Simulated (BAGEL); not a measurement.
**triplet BHCl2: levels of theory compared**

Aim: a comparison of 6 runs (UHF/3-21G, ROHF/6-31G*, UHF/6-31G*, ROHF/def2-TZVP, UHF/def2-TZVP, FCI/STO-3G) of triplet BHCl2. 

The calculation is run with BAGEL 1.2.2.

1 further run of the same task is left out (set aside as unsound or not needed).

## Step 1: Starting point

BHCl2 has 4 atoms, charge 0, and is taken as a triplet. As SMILES of the parent species, `[H]B(Cl)Cl`. The shape is that of a GFN2-xTB optimisation. That shape belongs to the parent species and isn't relaxed for this state.

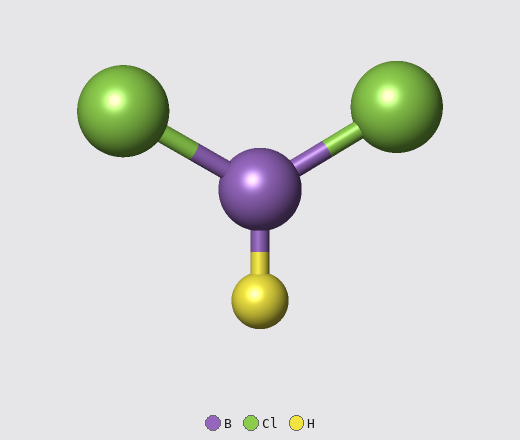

Viewed from a chosen angle; boron purple, chlorine green, hydrogen yellow.

## Step 2: A single-point energy at UHF/3-21G (density fitting with qzvpp-jkfit) (run 1)

input.json

```json
{ "bagel" : [

{
  "title" : "molecule",
  "basis" : "3-21g",
  "df_basis" : "qzvpp-jkfit",
  "angstrom" : true,
  "geometry" : [
    { "atom" : "B", "xyz" : [      -0.067270,      -0.112350,       0.001160 ] },
    { "atom" : "Cl", "xyz" : [       1.633390,      -0.145760,       0.012580 ] },
    { "atom" : "Cl", "xyz" : [      -0.893540,       1.375320,      -0.017490 ] },
    { "atom" : "H", "xyz" : [      -0.672580,      -1.117210,       0.003750 ] }
  ]
},

{
  "title" : "uhf",
  "nopen" : 2
},

{
  "title" : "print",
  "file" : "orbitals.molden",
  "orbitals" : true
}

]}
```

Command:

```console
$ BAGEL_NUM_THREADS=1 BAGEL input.json > input.out
```

Output:

```text
* using 1 threads per process

  ===============================================================
  ===============================================================

  *** Geometry ***

  { "atom" : "B", "xyz" : [     -0.127122,     -0.212311,      0.002192 ] },
  { "atom" : "Cl", "xyz" : [      3.086660,     -0.275446,      0.023773 ] },
  { "atom" : "Cl", "xyz" : [     -1.688546,      2.598978,     -0.033051 ] },
  { "atom" : "H", "xyz" : [     -1.270992,     -2.111221,      0.007086 ] },

  Number of auxiliary basis functions:      349

  Since a DF basis is specified, we compute 2- and 3-index integrals:
    o Being stored without compression. Storage requirement is 0.004 GB

  Number of basis functions:       37
  Number of electrons      :       40

    * METHOD: MOLECULE                             0.10

  *** Open-shell HF ***

  === Nuclear Repulsion ===
   114.1678531993

      * DIIS with orbital gradients will be used.

  === UHF iteration (3-21g) ===
      0       -939.50458553          0.02083546           0.03
      1       -939.53735217          0.00861765           0.03
      2       -939.54191473          0.00278227           0.03
      3       -939.54280596          0.00114319           0.03
      4       -939.54311102          0.00042209           0.03
      5       -939.54318405          0.00017261           0.03
      6       -939.54319372          0.00011742           0.03
      7       -939.54320014          0.00006679           0.03
      8       -939.54320285          0.00002339           0.03
      9       -939.54320319          0.00000647           0.03
     10       -939.54320321          0.00000294           0.03
     11       -939.54320321          0.00000266           0.03
     12       -939.54320321          0.00000266           0.03
     13       -939.54320321          0.00000265           0.04
     14       -939.54320321          0.00000270           0.03
     15       -939.54320321          0.00000258           0.03
     16       -939.54320321          0.00000251           0.03
     17       -939.54320319          0.00000204           0.03
     18       -939.54320317          0.00000065           0.03
     19       -939.54320317          0.00000037           0.03
     20       -939.54320317          0.00000014           0.03
     21       -939.54320317          0.00000008           0.04
     22       -939.54320317          0.00000003           0.04
     23       -939.54320317          0.00000001           0.03
    * SCF iteration converged.

    * S^2 (UHF) is 2.0178

    * Permanent dipole moment:
           (    0.241398,     0.406857,     0.000146) a.u.

    * METHOD: UHF                                  0.86

    * METHOD: PRINT                                0.00

  ===============================================================
```

It took 1.2 s on 1 thread of Intel Xeon Platinum 8259CL at 2.50GHz (Skylake/Cascade Lake), shared host; peak memory 0.081 GiB.

## Step 3: A single-point energy at ROHF/6-31G(d) (density fitting with qzvpp-jkfit, spherical functions) (run 2)

input.json

```json
{ "bagel" : [

{
  "title" : "molecule",
  "basis" : "6-31gs.json",
  "df_basis" : "qzvpp-jkfit",
  "angstrom" : "true",
  "geometry" : [
    { "atom" : "B", "xyz" : [   -0.067270,   -0.112350,    0.001160 ] },
    { "atom" : "Cl", "xyz" : [    1.633390,   -0.145760,    0.012580 ] },
    { "atom" : "Cl", "xyz" : [   -0.893540,    1.375320,   -0.017490 ] },
    { "atom" : "H", "xyz" : [   -0.672580,   -1.117210,    0.003750 ] }
  ]
},
{ "title" : "rohf", "nopen" : 2 },
{ "title" : "print", "file" : "orbitals.molden", "orbitals" : "true" }

]}
```

The basis set 6-31G* is read from a file made from the Basis Set Exchange's data (not shown).

Command:

```console
$ BAGEL_NUM_THREADS=1 BAGEL input.json > input.out
```

Output:

```text
* using 1 threads per process

  ===============================================================
  ===============================================================

  *** Geometry ***

  { "atom" : "B", "xyz" : [     -0.127122,     -0.212311,      0.002192 ] },
  { "atom" : "Cl", "xyz" : [      3.086660,     -0.275446,      0.023773 ] },
  { "atom" : "Cl", "xyz" : [     -1.688546,      2.598978,     -0.033051 ] },
  { "atom" : "H", "xyz" : [     -1.270992,     -2.111221,      0.007086 ] },

  Number of auxiliary basis functions:      349

  Since a DF basis is specified, we compute 2- and 3-index integrals:
    o Being stored without compression. Storage requirement is 0.008 GB

  Number of basis functions:       52
  Number of electrons      :       40

    * METHOD: MOLECULE                             0.13

  *** Open-shell HF ***

  === Nuclear Repulsion ===
   114.1678531993

      * DIIS with orbital gradients will be used.

  === ROHF iteration (6-31gs.json) ===
      0       -944.03028781          0.01616273           0.05
      1       -944.05660705          0.00507583           0.05
      2       -944.05973013          0.00203381           0.06
      3       -944.06056335          0.00110548           0.05
      4       -944.06087391          0.00067202           0.05
      5       -944.06110666          0.00047494           0.06
      6       -944.06127594          0.00031848           0.05
      7       -944.06139598          0.00021029           0.05
      8       -944.06141186          0.00007023           0.05
      9       -944.06155466          0.00003115           0.05
     10       -944.06154355          0.00000828           0.05
     11       -944.06155960          0.00000186           0.06
     12       -944.06156136          0.00000052           0.05
     13       -944.06156200          0.00000025           0.06
     14       -944.06156206          0.00000012           0.05
     15       -944.06156211          0.00000009           0.05
     16       -944.06156213          0.00000007           0.05
     17       -944.06156213          0.00000005           0.05
     18       -944.06156214          0.00000004           0.05
     19       -944.06156214          0.00000003           0.05
     20       -944.06156214          0.00000002           0.05
     21       -944.06156214          0.00000001           0.05
     22       -944.06156214          0.00000001           0.05
    * SCF iteration converged.

    * S^2 (ROHF) is 2.0000

    * Permanent dipole moment:
           (    0.315669,     0.524765,    -0.000597) a.u.

    * METHOD: ROHF                                 1.26

    * METHOD: PRINT                                0.01

  ===============================================================
```

Run time: 1.6 s. Hardware: 1 thread of Intel Xeon Platinum 8259CL at 2.50GHz (Skylake/Cascade Lake), shared host; peak memory 0.081 GiB.

Runs 3 to 5 aren't shown in full; the table further down has their settings and results.

## Step 4: The energy at FCI/STO-3G (density fitting with qzvpp-jkfit) (run 6)

input.json

```json
{ "bagel" : [

{
  "title" : "molecule",
  "basis" : "sto-3g",
  "df_basis" : "qzvpp-jkfit",
  "angstrom" : "true",
  "geometry" : [
    { "atom" : "B", "xyz" : [      -0.067270,      -0.112350,       0.001160 ] },
    { "atom" : "Cl", "xyz" : [       1.633390,      -0.145760,       0.012580 ] },
    { "atom" : "Cl", "xyz" : [      -0.893540,       1.375320,      -0.017490 ] },
    { "atom" : "H", "xyz" : [      -0.672580,      -1.117210,       0.003750 ] }
  ]
},

{
  "title" : "hf"
},

{
  "title" : "fci",
  "nstate" : 1,
  "ncore" : 11,
  "nspin" : 2
}

]}
```

Command:

```console
$ BAGEL_NUM_THREADS=1 BAGEL input.json > input.out
```

Output:

```text
* using 1 threads per process

  ===============================================================
  ===============================================================

  *** Geometry ***

  { "atom" : "B", "xyz" : [     -0.127122,     -0.212311,      0.002192 ] },
  { "atom" : "Cl", "xyz" : [      3.086660,     -0.275446,      0.023773 ] },
  { "atom" : "Cl", "xyz" : [     -1.688546,      2.598978,     -0.033051 ] },
  { "atom" : "H", "xyz" : [     -1.270992,     -2.111221,      0.007086 ] },

  Number of auxiliary basis functions:      349

  Since a DF basis is specified, we compute 2- and 3-index integrals:
    o Being stored without compression. Storage requirement is 0.002 GB

  Number of basis functions:       24
  Number of electrons      :       40

[... 15 lines left out ...]
    * SCF iteration converged.
[... 1 line left out ...]
    * Permanent dipole moment:
[... 43 lines left out ...]
     * ci vector, state   0, <S^2> = 2.0000
       22222222aa...     0.9460836373
       222a22222a...    -0.1269548666
       22a222222a...    -0.1039269822
       22222a22a2...    -0.0864844407
       22a22222aba..     0.0567083153
       2222a22a2ab..     0.0538459221
       222a2222aab..    -0.0526971203

    * METHOD: FCI                                 26.33

  ===============================================================
```

Wall time 27 s (1 thread of Intel Xeon Platinum 8259CL at 2.50GHz (Skylake/Cascade Lake), shared host); peak memory 0.68 GiB.

## Step 5: The series

| run | level | start charge | start multiplicity | energy (Eh) | dipole moment (D) | ⟨S²⟩ | wall time |
| --- | --- | --- | --- | --- | --- | --- | --- |
| 1 | UHF/3-21G (density fitting with qzvpp-jkfit) | – | – | -939.543203 | 1.20 | 2.018 | 1.2 s |
| 2 | ROHF/6-31G* (density fitting with qzvpp-jkfit, spherical functions) | – | – | -944.061562 | 1.56 | 2.000 | 1.6 s |
| 3 | UHF/6-31G* (density fitting with qzvpp-jkfit, spherical functions) | – | – | -944.068479 | 1.27 | 2.022 | 2.3 s |
| 4 | ROHF/def2-TZVP (density fitting with qzvpp-jkfit) | – | – | -944.137033 | 1.54 | 2.000 | 3.9 s |
| 5 | UHF/def2-TZVP (density fitting with qzvpp-jkfit) | – | – | -944.144732 | 1.15 | 2.028 | 5.1 s |
| 6 | FCI/STO-3G (density fitting with qzvpp-jkfit) | 0 | 1 | -933.993173 | – | – | 27 s |

## Step 6: What came out

```
           quantity          value
run 6: total energy  -933.99317 Eh
```

What this shows: Over runs 1, 2, 3, 4, 5 the dipole moment (its size) runs from 1.15 D (UHF/def2-TZVP) to 1.56 D (ROHF/6-31G*). The two ends differ in method and basis. In run 6 the basis is minimal, so the values are rough. All runs together took 41 s, the longest 27 s.
